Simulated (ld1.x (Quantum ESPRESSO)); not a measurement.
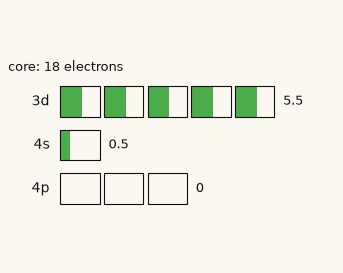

Fig. 1: The valence shells of the reference configuration: a box for each of the 2l + 1 orbitals, shaded by the share of the shell that is filled, with the electron count at the right.

# Cr: pseudopotential generation (part 1 of 2)

System: chromium (Cr, Z = 24), core [Ar], reference valence 3d5.5 4s0.5 4p0, valence charge 6.
Method: TM potential, LDA (PZ), scalar-relativistic, made with ld1.x (Quantum ESPRESSO) 7.5.

**Input**
```
 &input
   title='Cr', zed=24., rel=1, dft='PZ', iswitch=3,
   config='[Ar] 3d5.5 4s0.5 4p0',
   nld=3, rlderiv=2.95, eminld=-2.0, emaxld=5.0, deld=0.02
 /
 &inputp
   pseudotype=2, tm=.true., lloc=2,
   nlcc=.true., new_core_ps=.true.,
   file_pseudopw='Cr.UPF', file_wfcaegen='ae.wfc', file_wfcncgen='nc.wfc', file_beta='beta', file_chi='chi'
 /
3
4S  1  0   0.50   0.00  2.00  2.00  0.0
4P  2  1   0.00   0.00  2.72  2.72  0.0
3D  3  2   5.50   0.00  0.92  0.92  0.0
 &test
   configts(1)='3d5.5 4s0.5 4p0'
 /
```

**Input of the test run**
```
 &input
   title='Cr', zed=24., rel=1, dft='PZ', iswitch=2,
   config='[Ar] 3d5.5 4s0.5 4p0'
 /
 &test
   file_pseudo='Cr.UPF', nconf=10,
   configts(1)='3d5.5 4s0.5 4p0',
   configts(2)='3d5 4s1 4p0',
   configts(3)='3d5 4s0 4p0',
   configts(4)='3d4 4s0 4p0',
   configts(5)='3d4 4s2 4p0',
   configts(6)='3d2 4s0 4p0',
   configts(7)='3d6 4s0 4p0',
   configts(8)='3d5 4s0 4p1',
   configts(9)='3d5.5 4s0.5 4p0', lsdts(9)=1,
   configts(10)='3d5 4s1 4p0', lsdts(10)=1
 /
```

Hardware: 1 CPU thread, shared host.

Run as:
```bash
ld1.x < Cr.in > Cr.out
```

**Log**
```
     Program LD1 v.7.5
     --------------------------- All-electron run ----------------------------

     Cr
     scalar relativistic calculation

     atomic number is 24.00
     dft =PZ   lsd =0 sic =0 latt =0  beta=0.20 tr2=1.0E-14
     Exchange-correlation= PZ
                           (   1   1   0   0   0   0   0)
     mesh =1183 r(mesh) =  99.18097 a.u. xmin = -7.00 dx = 0.01250
     1 Ry =  13.60569312 eV, c = 137.03599908

     n l     nl                  e(Ry)          e(Ha)          e(eV)
     1 0     1S 1( 2.00)      -431.1048      -215.5524     -5865.4800
     2 0     2S 1( 2.00)       -48.8048       -24.4024      -664.0226
     2 1     2P 1( 6.00)       -41.0766       -20.5383      -558.8753
     3 0     3S 1( 2.00)        -5.3084        -2.6542       -72.2240
     3 1     3P 1( 6.00)        -3.2382        -1.6191       -44.0585
     3 2     3D 1( 5.50)        -0.1575        -0.0788        -2.1432
     4 0     4S 1( 0.50)        -0.2871        -0.1435        -3.9058
     4 1     4P 1( 0.00)        -0.0707        -0.0354        -0.9623

     final scf error:  8.2E-15 reached in  35 iterations

     Etot =   -2096.902287 Ry,   -1048.451143 Ha,  -28529.809022 eV

     Ekin =    2117.040921 Ry,    1058.520461 Ha,   28803.809102 eV
     Encl =   -5010.494855 Ry,   -2505.247428 Ha,  -68171.255398 eV
     Eh   =     889.696539 Ry,     444.848270 Ha,   12104.938083 eV
     Exc  =     -93.144891 Ry,     -46.572446 Ha,   -1267.300809 eV

     normalization and overlap integrals

     s(1S/1S) =  1.000000  <r> =   0.0637  <r2> =    0.0055  r(max) =   0.0417
     s(2S/2S) =  1.000000  <r> =   0.2939  <r2> =    0.1020  r(max) =   0.2428
     s(2P/2P) =  1.000000  <r> =   0.2602  <r2> =    0.0834  r(max) =   0.1988
     s(3S/3S) =  1.000000  <r> =   0.9051  <r2> =    0.9482  r(max) =   0.7764
     s(3P/3P) =  1.000000  <r> =   0.9702  <r2> =    1.1158  r(max) =   0.7961
     s(3D/3D) =  1.000000  <r> =   1.6332  <r2> =    3.9919  r(max) =   0.8474
     s(4S/4S) =  1.000000  <r> =   3.4805  <r2> =   14.1616  r(max) =   2.7786
     s(4P/4P) =  1.000000  <r> =   5.3047  <r2> =   33.8742  r(max) =   4.0428

     ------------------------ End of All-electron run ------------------------

     --------------------- Generating NC pseudopotential ---------------------

      Generating local pot.: lloc=2, matching radius rcloc =   0.9200

      Computing core charge for nlcc:

       r > 1.17 : true rho core
      Core charge pseudized with two Bessel functions
      Integrated core pseudo-charge :  10.24

      Wfc   4S  rcut= 2.008  Using Troullier-Martins method

      Wfc   4P  rcut= 2.710  Using Troullier-Martins method

     ------------------- End of pseudopotential generation -------------------

     --------------------------- All-electron run ----------------------------

     Cr
     scalar relativistic calculation

     atomic number is 24.00
     dft =PZ   lsd =0 sic =0 latt =0  beta=0.20 tr2=1.0E-14
     Exchange-correlation= PZ
                           (   1   1   0   0   0   0   0)
     mesh =1183 r(mesh) =  99.18097 a.u. xmin = -7.00 dx = 0.01250
     1 Ry =  13.60569312 eV, c = 137.03599908

     n l     nl                  e(Ry)          e(Ha)          e(eV)
     1 0     1S 1( 2.00)      -431.1048      -215.5524     -5865.4800
     2 0     2S 1( 2.00)       -48.8048       -24.4024      -664.0226
     2 1     2P 1( 6.00)       -41.0766       -20.5383      -558.8753
     3 0     3S 1( 2.00)        -5.3084        -2.6542       -72.2240
     3 1     3P 1( 6.00)        -3.2382        -1.6191       -44.0585
     3 2     3D 1( 5.50)        -0.1575        -0.0788        -2.1432
     4 0     4S 1( 0.50)        -0.2871        -0.1435        -3.9058
     4 1     4P 1( 0.00)        -0.0707        -0.0354        -0.9623

     final scf error:  8.2E-15 reached in  35 iterations

     Etot =   -2096.902287 Ry,   -1048.451143 Ha,  -28529.809022 eV

     Ekin =    2117.040921 Ry,    1058.520461 Ha,   28803.809102 eV
     Encl =   -5010.494855 Ry,   -2505.247428 Ha,  -68171.255398 eV
     Eh   =     889.696539 Ry,     444.848270 Ha,   12104.938083 eV
     Exc  =     -93.144891 Ry,     -46.572446 Ha,   -1267.300809 eV

     normalization and overlap integrals

     s(1S/1S) =  1.000000  <r> =   0.0637  <r2> =    0.0055  r(max) =   0.0417
     s(2S/2S) =  1.000000  <r> =   0.2939  <r2> =    0.1020  r(max) =   0.2428
     s(2P/2P) =  1.000000  <r> =   0.2602  <r2> =    0.0834  r(max) =   0.1988
     s(3S/3S) =  1.000000  <r> =   0.9051  <r2> =    0.9482  r(max) =   0.7764
     s(3P/3P) =  1.000000  <r> =   0.9702  <r2> =    1.1158  r(max) =   0.7961
     s(3D/3D) =  1.000000  <r> =   1.6332  <r2> =    3.9919  r(max) =   0.8474
     s(4S/4S) =  1.000000  <r> =   3.4805  <r2> =   14.1616  r(max) =   2.7786
     s(4P/4P) =  1.000000  <r> =   5.3047  <r2> =   33.8742  r(max) =   4.0428

     ------------------------ End of All-electron run ------------------------

     Computing logarithmic derivative in   2.93943
     Computing logarithmic derivative in   2.93943
     Computing the partial wave expansion
     R is outside the sphere for l=    0 j= 0.00
     R is outside the sphere for l=    1 j= 0.00
       no projector for channel:   2

     ---------------------- Testing the pseudopotential ----------------------

     Cr
     scalar relativistic calculation

     atomic number is 24.00   valence charge is  6.00
     dft =PZ   lsd =0 sic =0 latt =0  beta=0.20 tr2=1.0E-14
     mesh =1183 r(mesh) =  99.18097 xmin = -7.00 dx = 0.01250

     n l     nl             e AE (Ry)        e PS (Ry)    De AE-PS (Ry)
     3 2     3D   1( 5.50)       -0.15752       -0.15747       -0.00005
     1 0     4S   1( 0.50)       -0.28707       -0.28707       -0.00000
     2 1     4P   1( 0.00)       -0.07073       -0.07073       -0.00000

     eps = 4.8E-16  iter =  9

     Etot =   -2096.902287 Ry,   -1048.451143 Ha,  -28529.809022 eV
     Etotps =   -37.946359 Ry,     -18.973180 Ha,    -516.286522 eV

     Ekin =      46.458503 Ry,      23.229252 Ha,     632.100138 eV
     Encl =     -78.680511 Ry,     -39.340256 Ha,   -1070.502889 eV
     Ehrt =      20.034721 Ry,      10.017361 Ha,     272.586270 eV
     Ecxc =     -25.948055 Ry,     -12.974027 Ha,    -353.041268 eV
     (Ecc =     -17.488849 Ry,      -8.744424 Ha,    -237.947906 eV)
     Epseu=       0.188982 Ry,       0.094491 Ha,       2.571226 eV

     ---------------------- End of pseudopotential test ----------------------
```

**Output of the test run (extracts)**
```
     ---------------------- Testing the pseudopotential ----------------------

     Cr
     scalar relativistic calculation

     atomic number is 24.00   valence charge is  6.00
     dft =PZ   lsd =0 sic =0 latt =0  beta=0.20 tr2=1.0E-14
     mesh =1183 r(mesh) =  99.18097 xmin = -7.00 dx = 0.01250

     n l     nl             e AE (Ry)        e PS (Ry)    De AE-PS (Ry)
     3 2     3D   1( 5.50)       -0.15752       -0.15747       -0.00005
     1 0     4S   1( 0.50)       -0.28707       -0.28707       -0.00000
     2 1     4P   1( 0.00)       -0.07073       -0.07073       -0.00000

     eps = 5.3E-15  iter =  9

     Etot =   -2096.902287 Ry,   -1048.451143 Ha,  -28529.809022 eV
     Etotps =   -37.946360 Ry,     -18.973180 Ha,    -516.286526 eV

     Ekin =      46.458503 Ry,      23.229251 Ha,     632.100130 eV
     Encl =     -78.680511 Ry,     -39.340255 Ha,   -1070.502886 eV
     Ehrt =      20.034721 Ry,      10.017361 Ha,     272.586271 eV
     Ecxc =     -25.948055 Ry,     -12.974027 Ha,    -353.041268 eV
     (Ecc =     -17.488849 Ry,      -8.744424 Ha,    -237.947906 eV)
     Epseu=       0.188982 Ry,       0.094491 Ha,       2.571226 eV

     ---------------------- End of pseudopotential test ----------------------

     ---------------------- Testing the pseudopotential ----------------------

     Cr
     scalar relativistic calculation

     atomic number is 24.00   valence charge is  6.00
     dft =PZ   lsd =0 sic =0 latt =0  beta=0.20 tr2=1.0E-14
     mesh =1183 r(mesh) =  99.18097 xmin = -7.00 dx = 0.01250

     n l     nl             e AE (Ry)        e PS (Ry)    De AE-PS (Ry)
     3 2     3D   1( 5.00)       -0.23010       -0.23138        0.00128
     1 0     4S   1( 1.00)       -0.30859       -0.30657       -0.00201
     2 1     4P   1( 0.00)       -0.07955       -0.07816       -0.00139

     eps = 3.7E-15  iter = 12

     Etot =   -2096.955018 Ry,   -1048.477509 Ha,  -28530.526465 eV
     Etotps =   -37.998372 Ry,     -18.999186 Ha,    -516.994190 eV
     dEtot_ae =      -0.052731 Ry
     dEtot_ps =      -0.052012 Ry,   Delta E=      -0.000719 Ry

     Ekin =      45.364623 Ry,      22.682311 Ha,     617.217139 eV
     Encl =     -77.633821 Ry,     -38.816910 Ha,   -1056.261941 eV
     Ehrt =      19.626620 Ry,       9.813310 Ha,     267.033772 eV
     Ecxc =     -25.808212 Ry,     -12.904106 Ha,    -351.138611 eV
     (Ecc =     -17.488849 Ry,      -8.744424 Ha,    -237.947906 eV)
     Epseu=       0.452417 Ry,       0.226209 Ha,       6.155451 eV

     ---------------------- End of pseudopotential test ----------------------

     ---------------------- Testing the pseudopotential ----------------------

     Cr
     scalar relativistic calculation

     atomic number is 24.00   valence charge is  6.00
     dft =PZ   lsd =0 sic =0 latt =0  beta=0.20 tr2=1.0E-14
     mesh =1183 r(mesh) =  99.18097 xmin = -7.00 dx = 0.01250

     n l     nl             e AE (Ry)        e PS (Ry)    De AE-PS (Ry)
     3 2     3D   1( 5.00)       -0.74693       -0.74738        0.00045
     1 0     4S   1( 0.00)       -0.74880       -0.75067        0.00187
     2 1     4P   1( 0.00)       -0.44851       -0.44851        0.00000

     eps = 5.2E-16  iter =  7

     Etot =   -2096.430209 Ry,   -1048.215105 Ha,  -28523.386080 eV
     Etotps =   -37.474125 Ry,     -18.737063 Ha,    -509.861448 eV
     dEtot_ae =       0.472078 Ry
     dEtot_ps =       0.472235 Ry,   Delta E=      -0.000157 Ry

     Ekin =      46.584079 Ry,      23.292039 Ha,     633.808680 eV
     Encl =     -75.211376 Ry,     -37.605688 Ha,   -1023.302901 eV
     Ehrt =      16.733101 Ry,       8.366551 Ha,     227.665441 eV
     Ecxc =     -25.579929 Ry,     -12.789965 Ha,    -348.032669 eV
     (Ecc =     -17.488849 Ry,      -8.744424 Ha,    -237.947906 eV)

     ---------------------- End of pseudopotential test ----------------------

     ---------------------- Testing the pseudopotential ----------------------

     Cr
     scalar relativistic calculation

     atomic number is 24.00   valence charge is  6.00
     dft =PZ   lsd =0 sic =0 latt =0  beta=0.20 tr2=1.0E-14
     mesh =1183 r(mesh) =  99.18097 xmin = -7.00 dx = 0.01250

     n l     nl             e AE (Ry)        e PS (Ry)    De AE-PS (Ry)
     3 2     3D   1( 4.00)       -1.70088       -1.72945        0.02856  !
     1 0     4S   1( 0.00)       -1.37919       -1.37919        0.00000
     2 1     4P   1( 0.00)       -0.98866       -0.98866        0.00000

     eps = 1.9E-15  iter = 10

     Etot =   -2095.229013 Ry,   -1047.614506 Ha,  -28507.042973 eV
     Etotps =   -36.262298 Ry,     -18.131149 Ha,    -493.373700 eV
     dEtot_ae =       1.673274 Ry
     dEtot_ps =       1.684062 Ry,   Delta E=      -0.010788 Ry

     Ekin =      43.628203 Ry,      21.814101 Ha,     593.591936 eV
     Encl =     -67.441098 Ry,     -33.720549 Ha,    -917.582878 eV
     Ehrt =      12.208554 Ry,       6.104277 Ha,     166.105841 eV
     Ecxc =     -24.657957 Ry,     -12.328979 Ha,    -335.488600 eV
     (Ecc =     -17.488849 Ry,      -8.744424 Ha,    -237.947906 eV)

     ---------------------- End of pseudopotential test ----------------------

     ---------------------- Testing the pseudopotential ----------------------

     Cr
     scalar relativistic calculation

     atomic number is 24.00   valence charge is  6.00
     dft =PZ   lsd =0 sic =0 latt =0  beta=0.20 tr2=1.0E-14
     mesh =1183 r(mesh) =  99.18097 xmin = -7.00 dx = 0.01250

     n l     nl             e AE (Ry)        e PS (Ry)    De AE-PS (Ry)
     3 2     3D   1( 4.00)       -0.45724       -0.69117        0.23393  !
     1 0     4S   1( 2.00)       -0.37333       -0.37333        0.00000
     2 1     4P   1( 0.00)       -0.11076       -0.11076        0.00000

     eps = 5.0E-26  iter =  6

     Etot =   -2096.959256 Ry,   -1048.479628 Ha,  -28530.584135 eV
     Etotps =   -21.000194 Ry,     -10.500097 Ha,    -285.722200 eV
     dEtot_ae =      -0.056970 Ry
     dEtot_ps =      16.946165 Ry,   Delta E=     -17.003135 Ry

     Ekin =      -3.511346 Ry,      -1.755673 Ha,     -47.774293 eV
     Encl =       0.000000 Ry,       0.000000 Ha,       0.000000 eV
     Ehrt =       0.000000 Ry,       0.000000 Ha,       0.000000 eV
     Ecxc =     -17.488849 Ry,      -8.744424 Ha,    -237.947906 eV
     (Ecc =     -17.488849 Ry,      -8.744424 Ha,    -237.947906 eV)

     ---------------------- End of pseudopotential test ----------------------
```

(Continued in part 2.) Outcome of the run: generated, with a ghost state.

The calculation behind this took 2.6 s (wall time) on one thread (processor not recorded).
